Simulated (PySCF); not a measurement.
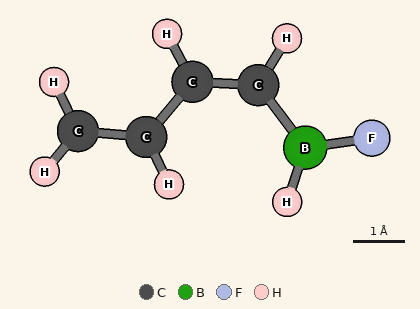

The starting structure (ball-and-stick view, seen at a tilt).

Geometry relaxation, with input and output: C$_{4}$H$_{6}$BF

- system: C$_{4}$H$_{6}$BF
- method: PBE0-D3(BJ)/def2-SVP geometry optimisation, gas phase (PySCF 2.14.0)

It belongs to a series of runs on one base structure; here: H on C replaced by vinyl.

The input:
```
{"job": {"xc": "PBE0", "basis": "def2-SVP", "d3": "d3bj", "grid": 1, "shake": 0.01, "kind": "geom"}, "charge": 0, "multiplicity": 1}
C      2.225050     0.214650    -0.740530
C      0.944680    -0.118060    -0.472590
C      0.077720     0.650460     0.394310
C     -1.143710     0.355300     0.719710
B     -2.022060    -0.857120     0.237550
F     -3.265860    -0.932930     0.693980
H      2.841510    -0.342360    -1.398330
H      2.661990     1.132760    -0.325390
H      0.525100    -1.000260    -0.886760
H      0.555640     1.540210     0.831090
H     -1.681570     1.040880     1.406700
H     -1.678790    -1.711810    -0.468770
```

The first line tells a small driver script what to run in PySCF; the rest is the geometry in Å.

Machine: 1 CPU thread, shared host.

Launch command:
```bash
OMP_NUM_THREADS=1 python <driver script> task.json out
```

Log:
```
step   0  E = -280.21026432  max force = 0.083350
step   1  E = -280.21706238  max force = 0.017776
step   2  E = -280.21765751  max force = 0.003498
step   3  E = -280.21755765  max force = 0.008039
step   4  E = -280.21786374  max force = 0.002090
step   5  E = -280.21786785  max force = 0.001833
step   6  E = -280.21790820  max force = 0.001131
step   7  E = -280.21793189  max force = 0.000555
step   8  E = -280.21793319  max force = 0.000722
step   9  E = -280.21794708  max force = 0.000403
optimisation converged
```

Trajectory as extended XYZ (Å, eV, eV/Å), 10 frames, from step=0 to step=9:
```
12
Properties=species:S:1:pos:R:3:forces:R:3 step=0 energy=-7624.90967
C     2.2250    0.2147   -0.7405   -1.2185   0.9176   0.8167
C     0.9447   -0.1181   -0.4726    1.0730   0.8287   0.2223
C     0.0777    0.6505    0.3943    3.4721   0.9265  -0.5644
C    -1.1437    0.3553    0.7197   -4.2860  -0.9645   0.9484
B    -2.0221   -0.8571    0.2376    0.1486   1.3462   0.9920
F    -3.2659   -0.9329    0.6940   -0.0385   0.0589   0.0002
H     2.8415   -0.3424   -1.3983    0.6785  -0.8167  -0.7343
H     2.6620    1.1328   -0.3254   -0.0577  -0.1111   0.0304
H     0.5251   -1.0003   -0.8868   -0.4190  -1.0943  -0.6084
H     0.5556    1.5402    0.8311   -0.0467   0.0321  -0.0594
H    -1.6816    1.0409    1.4067    0.2710  -0.1792  -0.1959
H    -1.6788   -1.7118   -0.4688    0.4232  -0.9443  -0.8477
12
Properties=species:S:1:pos:R:3:forces:R:3 step=1 energy=-7625.09465
C     2.1052    0.3501   -0.9403    0.5571  -0.1509  -0.1397
C     0.9487   -0.1280   -0.4697   -0.3424  -0.1744  -0.2146
C     0.1326    0.6094    0.4692   -0.9018  -0.1974   0.1703
C    -1.1483    0.3002    0.8453    0.9141   0.1847  -0.1030
B    -1.9619   -0.9082    0.3654   -0.0786  -0.2000  -0.2120
F    -3.2268   -1.0129    0.7599   -0.0530  -0.0257   0.0579
H     2.7096   -0.2147   -1.6644   -0.1567   0.1479   0.1020
H     2.5116    1.3081   -0.5984   -0.0309  -0.0143   0.0034
H     0.5525   -1.0794   -0.8543    0.1125   0.1435   0.1254
H     0.5887    1.5192    0.8738    0.0788   0.0771   0.0302
H    -1.6194    0.9904    1.5496   -0.1037   0.0777   0.0682
H    -1.5620   -1.7923   -0.3718    0.0047   0.1318   0.1119
12
Properties=species:S:1:pos:R:3:forces:R:3 step=2 energy=-7625.11085
C     2.1270    0.3236   -0.9345   -0.0313   0.0630   0.1378
C     0.9280   -0.1027   -0.5052   -0.0616  -0.1799  -0.1333
C     0.1040    0.6266    0.4403   -0.0340   0.1445   0.1400
C    -1.1565    0.3195    0.8475    0.1610  -0.0432  -0.1046
B    -1.9653   -0.9032    0.3754   -0.0270  -0.1314   0.0165
F    -3.2133   -1.0639    0.8073    0.0066   0.0613   0.0167
H     2.7176   -0.2383   -1.6629   -0.0500  -0.0304   0.0281
H     2.5612    1.2580   -0.5644   -0.0109   0.0247  -0.0052
H     0.5269   -1.0447   -0.8917   -0.0035   0.0123  -0.0340
H     0.5735    1.5303    0.8519    0.0257   0.0344  -0.0285
H    -1.6250    1.0065    1.5633    0.0158  -0.0097  -0.0198
H    -1.5477   -1.7699   -0.3628    0.0091   0.0543  -0.0137
12
Properties=species:S:1:pos:R:3:forces:R:3 step=3 energy=-7625.10813
C     2.1195    0.3114   -0.9063   -0.1864  -0.1466  -0.0948
C     0.8960   -0.1131   -0.5453    0.3913   0.4134   0.2322
C     0.1052    0.6443    0.4092    0.0992  -0.1630  -0.0747
C    -1.1377    0.3245    0.8331   -0.3448   0.0263   0.1462
B    -1.9558   -0.9059    0.3838    0.0046   0.1219   0.1505
F    -3.1876   -1.0588    0.8637    0.0353  -0.0079  -0.0484
H     2.7183   -0.2424   -1.6280    0.1327  -0.0602  -0.0599
H     2.5458    1.2351   -0.5014   -0.0230  -0.0180  -0.0052
H     0.4890   -1.0440   -0.9436   -0.0482  -0.0066  -0.0748
H     0.5949    1.5452    0.8101   -0.0441  -0.0624  -0.0851
H    -1.6007    1.0096    1.5566    0.0001  -0.0582  -0.0316
H    -1.5562   -1.7640   -0.3676   -0.0166  -0.0386  -0.0545
12
Properties=species:S:1:pos:R:3:forces:R:3 step=4 energy=-7625.11646
C     2.1358    0.3145   -0.9135   -0.0628   0.0068  -0.0292
C     0.9147   -0.0998   -0.5408    0.0518   0.0220   0.1075
C     0.1009    0.6367    0.4101    0.0884  -0.0272  -0.0016
C    -1.1462    0.3162    0.8332   -0.0689   0.0160   0.0208
B    -1.9721   -0.9087    0.3909    0.0233   0.0513   0.0522
F    -3.2041   -1.0479    0.8726    0.0115  -0.0126  -0.0308
H     2.7335   -0.2459   -1.6349    0.0398  -0.0280  -0.0001
H     2.5676    1.2384   -0.5154   -0.0011  -0.0017  -0.0013
H     0.5113   -1.0317   -0.9446   -0.0418  -0.0049  -0.0564
H     0.5796    1.5400    0.8143   -0.0230   0.0051  -0.0359
H    -1.6064    1.0025    1.5550   -0.0080  -0.0135   0.0014
H    -1.5839   -1.7726   -0.3625   -0.0093  -0.0135  -0.0266
12
Properties=species:S:1:pos:R:3:forces:R:3 step=5 energy=-7625.11657
C     2.1240    0.2962   -0.9187    0.0093   0.0660  -0.0006
C     0.9026   -0.0951   -0.5256    0.0231  -0.0943   0.0058
C     0.1001    0.6521    0.4253    0.0038  -0.0242   0.0141
C    -1.1495    0.3317    0.8462    0.0189   0.0004  -0.0174
B    -1.9493   -0.9007    0.3825   -0.0261  -0.0282   0.0012
F    -3.1872   -1.0736    0.8364   -0.0101   0.0116   0.0146
H     2.7099   -0.2790   -1.6401   -0.0135  -0.0106   0.0252
H     2.5732    1.2174   -0.5336    0.0116   0.0051  -0.0012
H     0.4817   -1.0236   -0.9228   -0.0103   0.0360  -0.0230
H     0.5811    1.5557    0.8237   -0.0060   0.0233  -0.0170
H    -1.6216    1.0100    1.5672    0.0136   0.0066  -0.0007
H    -1.5345   -1.7491   -0.3762   -0.0143   0.0083  -0.0008
12
Properties=species:S:1:pos:R:3:forces:R:3 step=6 energy=-7625.11767
C     2.1294    0.3031   -0.9162    0.0016   0.0313  -0.0164
C     0.9089   -0.0998   -0.5317    0.0121  -0.0581   0.0305
C     0.1016    0.6432    0.4184   -0.0014  -0.0103   0.0247
C    -1.1481    0.3264    0.8417    0.0087  -0.0050  -0.0142
B    -1.9608   -0.9016    0.3876   -0.0045  -0.0176  -0.0039
F    -3.1973   -1.0609    0.8503   -0.0025   0.0146   0.0093
H     2.7227   -0.2656   -1.6364   -0.0026  -0.0102   0.0177
H     2.5699    1.2261   -0.5252    0.0048  -0.0009  -0.0006
H     0.4945   -1.0290   -0.9338   -0.0129   0.0249  -0.0253
H     0.5819    1.5474    0.8169   -0.0062   0.0199  -0.0169
H    -1.6138    1.0094    1.5626    0.0080   0.0056   0.0010
H    -1.5583   -1.7568   -0.3700   -0.0051   0.0059  -0.0060
12
Properties=species:S:1:pos:R:3:forces:R:3 step=7 energy=-7625.11831
C     2.1341    0.2995   -0.9138   -0.0171   0.0019   0.0061
C     0.9119   -0.1037   -0.5334    0.0144  -0.0030   0.0101
C     0.1034    0.6405    0.4151    0.0205   0.0050  -0.0111
C    -1.1460    0.3251    0.8385    0.0084  -0.0015   0.0048
B    -1.9670   -0.8997    0.3898   -0.0030   0.0285   0.0201
F    -3.2008   -1.0433    0.8649   -0.0060  -0.0174  -0.0136
H     2.7298   -0.2716   -1.6295    0.0030  -0.0058  -0.0022
H     2.5750    1.2209   -0.5195    0.0030  -0.0056   0.0034
H     0.4943   -1.0273   -0.9441   -0.0069  -0.0017  -0.0076
H     0.5815    1.5486    0.8080   -0.0032  -0.0012  -0.0043
H    -1.6078    1.0109    1.5593   -0.0043  -0.0010  -0.0046
H    -1.5778   -1.7579   -0.3711   -0.0089   0.0017  -0.0010
12
Properties=species:S:1:pos:R:3:forces:R:3 step=8 energy=-7625.11835
C     2.1373    0.2891   -0.9105    0.0059  -0.0217   0.0062
C     0.9124   -0.1096   -0.5346   -0.0112   0.0215  -0.0108
C     0.1065    0.6398    0.4117   -0.0014   0.0022  -0.0210
C    -1.1437    0.3310    0.8377   -0.0371   0.0004   0.0330
B    -1.9736   -0.8899    0.3947    0.0179  -0.0182  -0.0338
F    -3.2077   -1.0361    0.8678    0.0107   0.0284   0.0146
H     2.7333   -0.2848   -1.6239    0.0008   0.0028  -0.0074
H     2.5825    1.2061   -0.5110    0.0016  -0.0055   0.0026
H     0.4879   -1.0267   -0.9531    0.0047  -0.0086   0.0119
H     0.5864    1.5496    0.7980    0.0027  -0.0084   0.0099
H    -1.6013    1.0213    1.5568   -0.0007   0.0093  -0.0017
H    -1.5894   -1.7478   -0.3693    0.0061  -0.0021  -0.0036
12
Properties=species:S:1:pos:R:3:forces:R:3 step=9 energy=-7625.11873
C     2.1382    0.2809   -0.9084    0.0130  -0.0167   0.0013
C     0.9107   -0.1121   -0.5355   -0.0207   0.0106  -0.0080
C     0.1066    0.6403    0.4098   -0.0012   0.0176   0.0038
C    -1.1443    0.3362    0.8376   -0.0038  -0.0145  -0.0047
B    -1.9736   -0.8844    0.3936   -0.0005   0.0020  -0.0066
F    -3.2071   -1.0262    0.8698   -0.0027   0.0052   0.0020
H     2.7327   -0.2941   -1.6224   -0.0009   0.0007  -0.0019
H     2.5874    1.1947   -0.5060    0.0004  -0.0033  -0.0002
H     0.4829   -1.0272   -0.9550    0.0050  -0.0053   0.0090
H     0.5896    1.5487    0.7957    0.0066  -0.0025   0.0083
H    -1.6013    1.0284    1.5553    0.0039   0.0044  -0.0031
H    -1.5912   -1.7434   -0.3701    0.0010   0.0018   0.0002
```

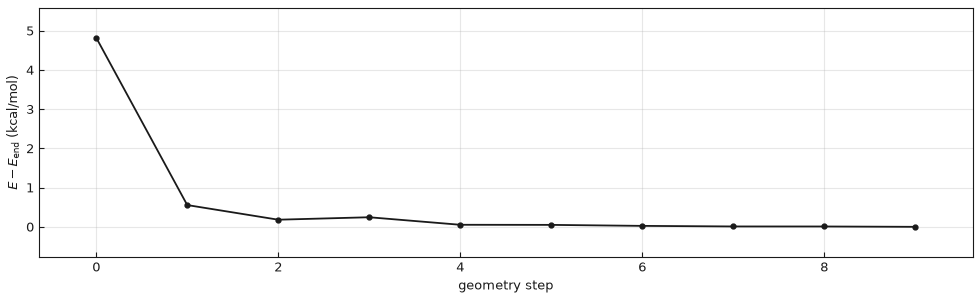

Progress of the relaxation, step by step (steps are counted from 0).

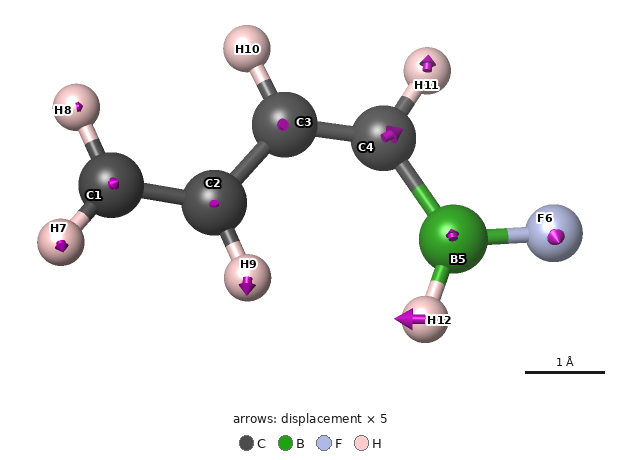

The starting structure with the displacements as pink arrows, magnified 5 times (ball-and-stick view, seen at a tilt). The two geometries are laid on each other by the best rigid fit. Over 9 geometry steps the energy falls by 4.82 kcal/mol. Largest force component: 4.3 eV/Å at the start, 0.021 eV/Å at the end. The atom that moves furthest after the best rigid fit is H12 (0.080 Å). By element the largest moves are H 0.080 Å, C 0.061 Å, F 0.054 Å, B 0.031 Å. Distances before and after: C3–C4 1.298 → 1.356 Å, B5–H12 1.161 → 1.211 Å, C1–H7 1.060 → 1.093 Å, C4–B5 1.573 → 1.541 Å. Among the angles that change: B5–C4–H11 113.3° → 117.7°, C3–C4–B5 128.6° → 125.7°. (Atoms are counted from 1 in the order of the input.)

Key numbers:

- outcome: converged
- total energy: −280.217947 hartree
- dipole moment: 2.31 D
- point group: C1
- wall time: 45 s
- peak memory: 0.46 GiB

Hardware used: one thread of Arm Neoverse V1. The machine was shared with other jobs.
